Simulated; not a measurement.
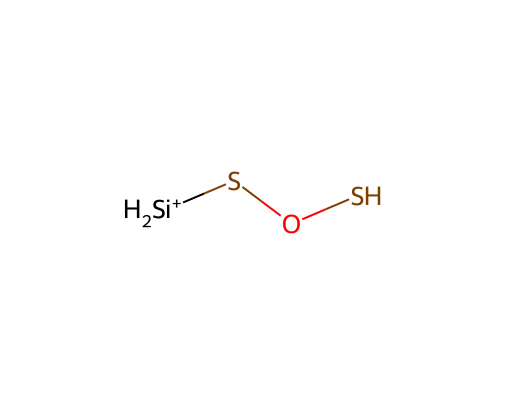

(Drawn from a calculation with the program.)

Skeletal drawing of a molecule. Charge +1, singlet.

Transcribe the drawing into SMILES.

[SiH2+]SOS

Give the formula, hydrogens included.

H3OS2Si, charge +1.

An optimisation with PBE0-D4/def2-TZVP gave a structure of which point group?

C1. Other conformers may differ.

Time and hardware: the PBE0-D4/def2-TZVP relaxation behind this (7 atoms in its input) needed 56 s on 2 threads of Arm Neoverse V2. The host was shared, and the program was a development build.
